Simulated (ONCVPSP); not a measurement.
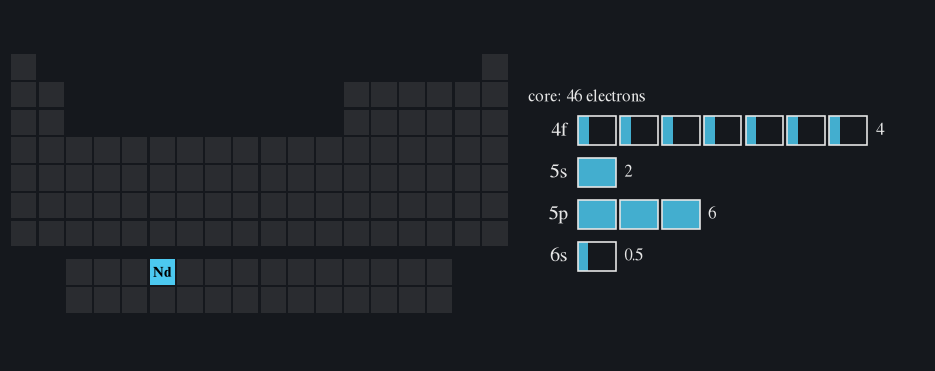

Fig. 1: Left, the place of neodymium in the periodic table; right, the valence shells of the reference configuration: a box for each of the 2l + 1 orbitals, shaded by the share of the shell that is filled, with the electron count at the right.

# Pseudopotential generation, with input and output: Nd

Neodymium (Nd, Z = 60), core [Kr] 4d10, reference valence 4f4 5s2 5p6 6s0.5 (an ion of charge +1.5), valence charge 14. Computed at this level: ONCV potential, PBE, scalar-relativistic, made with ONCVPSP 4.0.1.

**The input**
```
# ATOM AND REFERENCE CONFIGURATION
# atsym  z   nc   nv     iexc    psfile
  Nd 60.00    9    4        4      upf
#
#   n    l    f
    1    0    2.00
    2    0    2.00
    2    1    6.00
    3    0    2.00
    3    1    6.00
    3    2   10.00
    4    0    2.00
    4    1    6.00
    4    2   10.00
    4    3    4.00
    5    0    2.00
    5    1    6.00
    6    0    0.50
#
# PSEUDOPOTENTIAL AND OPTIMIZATION
# lmax
    3
#
#   l,   rc,      ep,       ncon, nbas, qcut
    0    2.00    0.00    4    7    5.70
    1    2.50    0.00    4    9    6.80
    2    2.10    0.40    3    6    5.20
    3    1.20    0.00    3    8   13.30
#
# LOCAL POTENTIAL
# lloc, lpopt,  rc(5),   dvloc0
    4    3    1.10    0.00
#
# VANDERBILT-KLEINMAN-BYLANDER PROJECTORs
# l, nproj, debl
    0    2    0.50
    1    3    2.10
    2    1    0.90
    3    2    2.90
#
# MODEL CORE CHARGE
# icmod, fcfact, rcfact
    3    1.75    2.06
#
# LOG DERIVATIVE ANALYSIS
# epsh1, epsh2, depsh
   -3.00    5.00    0.02
#
# OUTPUT GRID
# rlmax, drl
    6.00    0.01
#
# TEST CONFIGURATIONS
# ncnf
    4
# nvcnf
#   n    l    f
    4
    4    3    4.00
    5    0    2.00
    5    1    6.00
    6    0    2.00
#
    4
    4    3    4.00
    5    0    2.00
    5    1    6.00
    6    0    1.00
#
    4
    4    3    4.00
    5    0    2.00
    5    1    6.00
    6    0    0.00
#
    4
    4    3    5.00
    5    0    2.00
    5    1    6.00
    6    0    0.00
#
```

Hardware: 1 CPU thread, shared host.

Run as:
```bash
oncvpsp.x < Nd.dat > Nd.out
```

**Output (extracts)**
```
ONCVPSP  (Optimized Norm-Conservinng Vanderbilt PSeudopotential)
scalar-relativistic version 4.0.1

#   n    l    f        energy (Ha)
    1    0    2.00    -1.5954018E+03
    2    0    2.00    -2.5832950E+02
    2    1    6.00    -2.3095547E+02
    3    0    2.00    -5.6309818E+01
    3    1    6.00    -4.7678119E+01
    3    2   10.00    -3.5708914E+01
    4    0    2.00    -1.1469531E+01
    4    1    6.00    -8.6433316E+00
    4    2   10.00    -4.6272879E+00
    4    3    4.00    -4.0406494E-01
    5    0    2.00    -1.8306783E+00
    5    1    6.00    -1.1540757E+00
    6    0    0.50    -3.9571264E-01

Reference configufation results
  iterations    31
  all-electron total energy (Ha)   -9.62359721D+03

Begin loop to  construct optimized pseudo wave functions
and semi-local pseudopoentials for all angular momenta

Calculating optimized projector #   1

 for l=   0

    Fraction of norm inside rc  0.862640
    Optimizing pswf for qcut=   5.69 a_B^-1,  ecut=  16.21 Ha
    Residual kinetic energy error=  1.78D-05 Ha

    Energy error per electron        Cutoff
         Ha          eV             Ha
         0.01000     0.27211        9.69
         0.00100     0.02721       12.55
         0.00010     0.00272       14.57
         0.00001     0.00027       19.86

Calculating optimized projector #   2

 for l=   0

    Fraction of norm inside rc  0.058827
    Optimizing pswf for qcut=   5.69 a_B^-1,  ecut=  16.21 Ha
    Residual kinetic energy error=  1.17D-05 Ha

    Energy error per electron        Cutoff
         Ha          eV             Ha
         0.01000     0.27211        8.01
         0.00100     0.02721       11.47
         0.00010     0.00272       14.06
         0.00001     0.00027       17.14

   Wellstate for l =  1  n =  7
     eigenvalue =   0.9459
     asymptotic potential =   1.4459
     half-point radius =  4.3093

   Wellstate for l =  1  n =  8
     eigenvalue =   3.0459
     asymptotic potential =   3.5459
     half-point radius =  3.9192

Calculating optimized projector #   1

 for l=   1

    Fraction of norm inside rc  0.898807
    Optimizing pswf for qcut=   6.80 a_B^-1,  ecut=  23.15 Ha
    Residual kinetic energy error=  2.66D-09 Ha

    Energy error per electron        Cutoff
         Ha          eV             Ha
         0.01000     0.27211        4.23
         0.00100     0.02721       10.60
         0.00010     0.00272       13.97
         0.00001     0.00027       16.51

Calculating optimized projector #   2

 for l=   1

    Fraction of norm inside rc  0.158189
    Optimizing pswf for qcut=   6.80 a_B^-1,  ecut=  23.15 Ha
    Residual kinetic energy error=  1.65D-08 Ha

    Energy error per electron        Cutoff
         Ha          eV             Ha
         0.01000     0.27211        4.79
         0.00100     0.02721       12.36
         0.00010     0.00272       15.63
         0.00001     0.00027       18.17

Calculating optimized projector #   3

 for l=   1

    Fraction of norm inside rc  0.135300
    Optimizing pswf for qcut=   6.80 a_B^-1,  ecut=  23.15 Ha
    Residual kinetic energy error=  6.07D-07 Ha

    Energy error per electron        Cutoff
         Ha          eV             Ha
         0.01000     0.27211       10.46
         0.00100     0.02721       16.06
         0.00010     0.00272       19.11
         0.00001     0.00027       21.33

WARNING wellstate: moderately localized bound state found for n= 5 l=  2
WARNING scattering state with energy  0.05000000
WARNING will be used for the first projector

   Wellstate for l =  2  n =  6
     eigenvalue =   0.0500
     asymptotic potential =   0.5500
     half-point radius =  6.6017

Calculating optimized projector #   1

 for l=   2

    Fraction of norm inside rc  0.138119
    Optimizing pswf for qcut=   5.20 a_B^-1,  ecut=  13.51 Ha
    Residual kinetic energy error=  2.26D-06 Ha

    Energy error per electron        Cutoff
         Ha          eV             Ha
         0.01000     0.27211        4.60
         0.00100     0.02721        6.52
         0.00010     0.00272        8.08
         0.00001     0.00027        9.57

   Wellstate for l =  3  n =  6
     eigenvalue =   2.4959
     asymptotic potential =   2.9959
     half-point radius =  2.9334

Calculating optimized projector #   1

 for l=   3

    Fraction of norm inside rc  0.675996
    Optimizing pswf for qcut=  13.30 a_B^-1,  ecut=  88.40 Ha
    Residual kinetic energy error=  2.19D-05 Ha

    Energy error per electron        Cutoff
         Ha          eV             Ha
         0.01000     0.27211       66.51
         0.00100     0.02721       75.50
         0.00010     0.00272       82.93
         0.00001     0.00027      160.23

Calculating optimized projector #   2

 for l=   3

    Fraction of norm inside rc  0.057314
    Optimizing pswf for qcut=  13.30 a_B^-1,  ecut=  88.40 Ha
    Residual kinetic energy error=  3.99D-05 Ha

    Energy error per electron        Cutoff
         Ha          eV             Ha
         0.01000     0.27211       64.48
         0.00100     0.02721       75.93
         0.00010     0.00272       85.19
         0.00001     0.00027      141.64

Construct Vanderbilt / Kleinmman-Bylander projectors

B matrix Hermiticity error, ll=   0
   1   2    1.2112E-04

  Orthonormal projector coefficients  1.1533E+01  1.1720E+00

B matrix Hermiticity error, ll=   1
   1   2   -1.7190E-04
   1   3    2.9253E-04
   2   3    1.2644E-04

  Orthonormal projector coefficients  1.1553E+01  2.3230E+00  2.6026E-01

B matrix Hermiticity error, ll=   3
   1   2   -4.2907E-04

  Orthonormal projector coefficients -1.7132E+01 -4.7206E+00

Model core correction analysis
  based on d2Exc/dn_idn_j

d2excae - all-electron derivatives

   -1.741236D-02   -1.350090D-02   -1.073736D-02   -2.867990D-03
   -1.350058D-02   -2.569845D-02   -2.252223D-02   -2.915067D-03
   -1.073706D-02   -2.252218D-02   -2.293063D-02   -5.251667D-03
   -2.868793D-03   -2.915594D-03   -5.253902D-03   -3.759669D-02

d2excps - pseudofunction derivatives with no core correction

   -5.181523D-02   -2.116041D-02   -1.581962D-02   -3.947537D-03
   -2.116115D-02   -2.884220D-02   -2.431958D-02   -3.327538D-03
   -1.582027D-02   -2.431986D-02   -2.345656D-02   -5.576089D-03
   -3.948544D-03   -3.328140D-03   -5.578339D-03   -3.767315D-02

rms 2nd derivative error    9.260428E-03

rmatch, rhocmatch    1.0677    5.9794

Teter function model core charge with specified parameters

d2excps - pseudofunction derivatives with core correction

   -3.665657D-02   -1.505523D-02   -1.141111D-02   -3.091659D-03
   -1.505554D-02   -1.974289D-02   -1.704944D-02   -2.570958D-03
   -1.141131D-02   -1.704946D-02   -1.689091D-02   -4.634596D-03
   -3.091889D-03   -2.571468D-03   -4.635613D-03   -3.524490D-02

rms 2nd derivative error    5.670987E-03

Pseudoatom total energy  -57.059543

Diagnostic tests using Vanderbilt-Kleinman-Bylander pseudopotentials
  1 or more projectors used as specified by nproj input data

   l    rcore       rmatch      e in        delta e   norm test  slope test

   0   2.0009527   2.0617060  -1.8306783   0.0000087   1.0002135   1.0002236
   0   2.0009527   2.0617060  -0.3957126   0.0000030   1.0000396   1.0000332

   1   2.5116556   2.5879149  -1.1540757  -0.0000002   1.0000851   1.0000883
   1   2.5116556   2.5879149   0.9459243   0.0000173   1.0001524   1.0001524
   1   2.5116556   2.5879149   3.0459243   0.0000030   1.0003127   1.0003127

   2   2.1116340   2.1757478   0.0500000   0.0000167   1.0000034   1.0000034

   3   1.2033957   1.2399334  -0.4040649  -0.0000868   1.0001391   0.9998983
   3   1.2033957   1.2399334   2.4959351  -0.0000541   1.0005419   1.0005419

 Testing for bound ghosts
   n   l    E NL Schr. Eq   E Basis Diag.   E Cutoff

       0                       -2.052908     47.31  WARNING - GHOST(-)
   1   0       -1.830670       -1.830663     47.31
   2   0       -0.395710       -0.352142     47.31

   2   1       -1.154076       -1.154074     79.49

   3   2       -0.381946       -0.375243     27.66

   4   3       -0.404152       -0.394070    268.20

 Testing for highly-localized positive-energy ghosts
       l    <radius>/rc     E Basis Diag.   E Cutoff

       1        0.477403        8.126845     79.49  WARNING - GHOST(+)

Test configuration 0

   n   l     f        eae           eps        diff
   1   0  2.0000-1595.40180255
   2   0  2.0000 -258.32950468
   2   1  6.0000 -230.95546898
   3   0  2.0000  -56.30981831
   3   1  6.0000  -47.67811856
   3   2 10.0000  -35.70891354
   4   0  2.0000  -11.46953145
   4   1  6.0000   -8.64333158
   4   2 10.0000   -4.62728791
   4   3  4.0000   -0.40406494   -0.40415174   -8.68D-05
   5   0  2.0000   -1.83067832   -1.83066962    8.71D-06
   5   1  6.0000   -1.15407567   -1.15407588   -2.12D-07
   6   0  0.5000   -0.39571264   -0.39570965    2.99D-06

    Total energies and differences
      AE_ref= -9.62359721D+03  AE_tst= -9.62359721D+03  dif=  0.00D+00
      PS_ref= -5.70595431D+01  PS_tst= -5.70595431D+01  dif= -7.11D-15
      PSP excitation error=  7.11D-15

Test configuration 1

   n   l     f        eae           eps        diff
   1   0  2.0000-1595.05963554
   2   0  2.0000 -257.98917174
   2   1  6.0000 -230.61490311
   3   0  2.0000  -55.97180871
   3   1  6.0000  -47.34006124
   3   2 10.0000  -35.37064077
   4   0  2.0000  -11.13077455
   4   1  6.0000   -8.30426339
   4   2 10.0000   -4.28771236
   4   3  4.0000   -0.06437669   -0.06461969   -2.43D-04
   5   0  2.0000   -1.48702078   -1.48760471   -5.84D-04
   5   1  6.0000   -0.81176856   -0.81228481   -5.16D-04
   6   0  2.0000   -0.12869980   -0.12810230    5.98D-04

    Total energies and differences
      AE_ref= -9.62359721D+03  AE_tst= -9.62398475D+03  dif= -3.88D-01
      PS_ref= -5.70595431D+01  PS_tst= -5.74458285D+01  dif= -3.86D-01
      PSP excitation error= -1.26D-03

Test configuration 2

   n   l     f        eae           eps        diff
   1   0  2.0000-1595.27747701
   2   0  2.0000 -258.20594581
   2   1  6.0000 -230.83182339
   3   0  2.0000  -56.18716517
   3   1  6.0000  -47.55544773
   3   2 10.0000  -35.58615903
   4   0  2.0000  -11.34663090
   4   1  6.0000   -8.52032069
   4   2 10.0000   -4.50410251
   4   3  4.0000   -0.28104706   -0.28080959    2.37D-04
   5   0  2.0000   -1.70631656   -1.70618425    1.32D-04
   5   1  6.0000   -1.03057301   -1.03040226    1.71D-04
   6   0  1.0000   -0.30128733   -0.30065908    6.28D-04

    Total energies and differences
      AE_ref= -9.62359721D+03  AE_tst= -9.62377116D+03  dif= -1.74D-01
      PS_ref= -5.70595431D+01  PS_tst= -5.72333538D+01  dif= -1.74D-01
      PSP excitation error= -1.47D-04

Test configuration 3

   n   l     f        eae           eps        diff
   1   0  2.0000-1595.53513128
   2   0  2.0000 -258.46193054
   2   1  6.0000 -231.08799272
   3   0  2.0000  -56.44119771
   3   1  6.0000  -47.80951793
   3   2 10.0000  -35.84041023
   4   0  2.0000  -11.60115973
   4   1  6.0000   -8.77507814
   4   2 10.0000   -4.75921651
   4   3  4.0000   -0.53560608   -0.53655492   -9.49D-04
   5   0  2.0000   -1.96352089   -1.96412880   -6.08D-04
   5   1  6.0000   -1.28557034   -1.28626482   -6.94D-04

    Total energies and differences
      AE_ref= -9.62359721D+03  AE_tst= -9.62337475D+03  dif=  2.22D-01
      PS_ref= -5.70595431D+01  PS_tst= -5.68367637D+01  dif=  2.23D-01
      PSP excitation error= -3.24D-04

Test configuration 4

sratom: WARNING failed to converge
run_config: WARNING  for AE atom,
 WARNING no output for configuration 5
run_config: WARNING self-consistency failed to converge
```

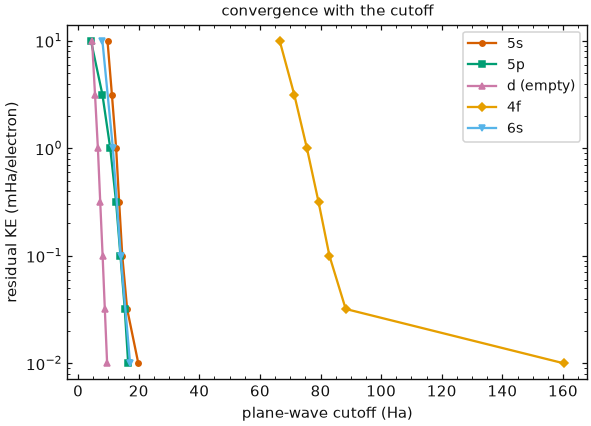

Fig. 2: Residual kinetic energy of the pseudo-waves (the first of each channel, and further valence shells) beyond the plane-wave cutoff, as the generator prints it.

- Hardest wave at 1 mHa per electron: 4f, with rc = 1.20 bohr and qcut = 13.3 1/bohr. The optimisation minimises, but can't always remove, the kinetic energy above qcut²/2 = 88.4 Ha, and a larger rc would as a rule soften the wave at some cost in transferability.
- Cutoffs for 1 mHa per electron: 4f: 75 Ha; 5s: 13 Ha; 6s: 11 Ha; 5p: 11 Ha; d (empty): 6.5 Ha.
- Cutoffs for the occupied states: 76 Ha for 1 mHa and 83 Ha for 0.1 mHa per electron. The first is set by 4f. The potential isn't sound: its ghost test gives GHOST(-) flagged for s at -55.9 eV; GHOST(+) flagged for p at 221.1 eV.

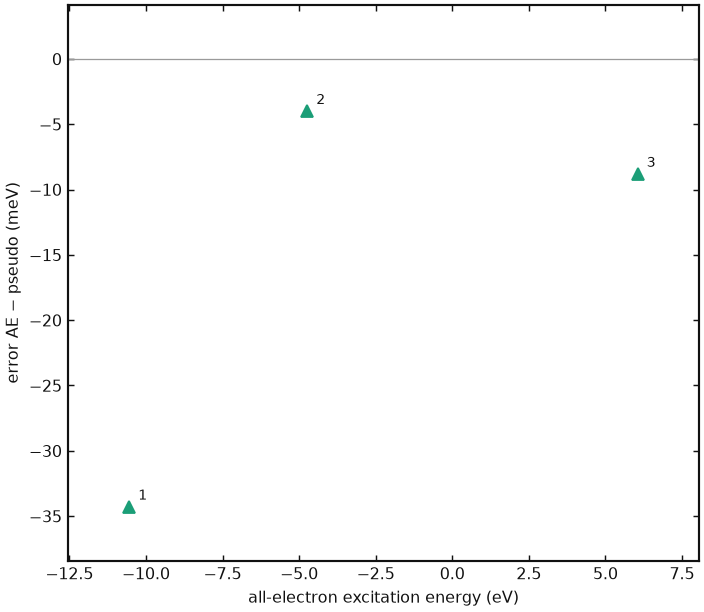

Fig. 3: Errors, all-electron minus pseudo, of the energies of valence configurations relative to the unpolarised reference 4f4 5s2 5p6 6s0.5. Points: 1 = 4f4 5s2 5p6 6s2; 2 = 4f4 5s2 5p6 6s1; 3 = 4f4 5s2 5p6 6s0. Not all tests gave a result: 1 of 4 tests not solved.

- Worst configuration: 4f4 5s2 5p6 6s2 (neutral): the error is -34 meV on an all-electron energy of -10.55 eV relative to the reference, or 0.33 %.
- Errors in meV: 4f4 5s2 5p6 6s2: -34; 4f4 5s2 5p6 6s1: -4.0; 4f4 5s2 5p6 6s0: -8.8.

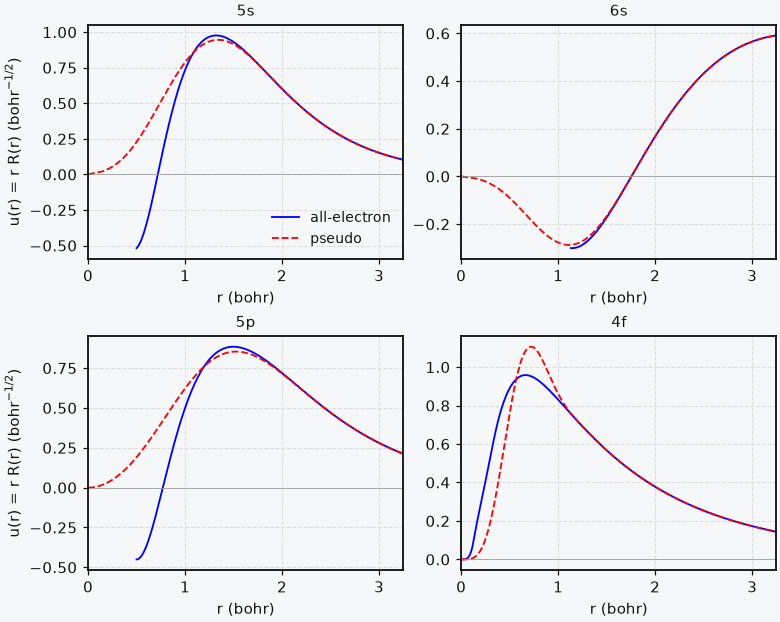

Fig. 4: All-electron valence functions (solid) with their pseudo partners (dashed). The innermost oscillations of some all-electron curves aren't drawn. Reference configuration 4f4 5s2 5p6 6s0.5.

- Matching radii: 5s at 2.00 bohr; 6s at 2.00 bohr; 5p at 2.50 bohr; 4f at 1.20 bohr. The curves merge smoothly, so the plot gives these only roughly.
- Nodes of the pseudo-waves: 5s has no node; 6s has a node at about 1.8 bohr; 5p has no node; 4f has no node. A node in 6s is expected, since a lower shell of the same l is also in the valence and the two must stay orthogonal.

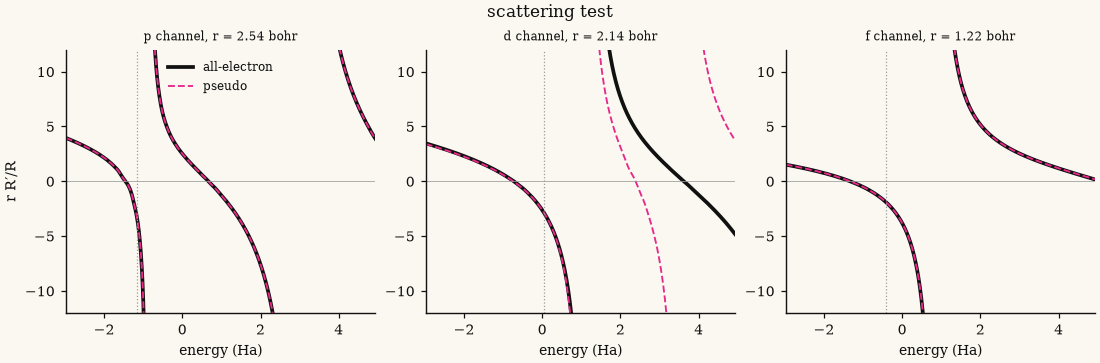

Fig. 5: Logarithmic derivatives r R′/R at the test radius against energy, all-electron atom (solid) and pseudo-atom (dashed). Here R(r) is the radial function. The dotted line marks the reference energy of the channel. Not drawn: s: not judged, the stored energies step over a narrow level.

- Poles, where the radial function vanishes at the test radius: p: all-electron at -0.9 and 3.1 Ha, pseudo at -0.9 and 3.1 Ha; d: all-electron at 1.2 Ha, pseudo at 1.1 and 3.6 Ha; f: all-electron at 0.9 Ha, pseudo at 0.9 Ha.
- Zeros of the logarithmic derivative: p: all-electron -1.5 and 0.7 Ha, pseudo -1.5 and 0.7 Ha; d: all-electron -0.7 and 3.6 Ha, pseudo -0.7 and 2.4 Ha; f: all-electron -1.3 Ha, pseudo -1.3 Ha.

**Results in brief**

- outcome: generated, with a ghost state
- cutoffs needed: 76 Ha and 83 Ha (the cutoffs at which the residual kinetic energy of the hardest occupied pseudo-wave falls to 1 and 0.1 mHa per electron)
- ghost test: GHOST(-) flagged for s at -55.9 eV; GHOST(+) flagged for p at 221.1 eV
- configuration tests: 1 of 4 tests not solved
- rms error of d²Exc/dni dnj: 9.26 mHa without and 5.67 mHa with the model core
- largest excitation error among the tests solved: -34 meV (all-electron minus pseudo) for 4f4 5s2 5p6 6s2
- range over which the phases arctan(r R′/R) at the test radius agree within 0.05 rad (a looser test near the poles than one of phase shifts): p: over the whole range computed; d: up to about 1.6 Ha; f: over the whole range computed; s: not judged, the stored energies step over a narrow level
- wall time: 5.9 s

**Remarks**

The potential has a bound ghost state, so it can't be used as it stands. Warnings of the program, in the generation or the tests: wellstate: moderately localized bound state found for n= 5 l= 2.
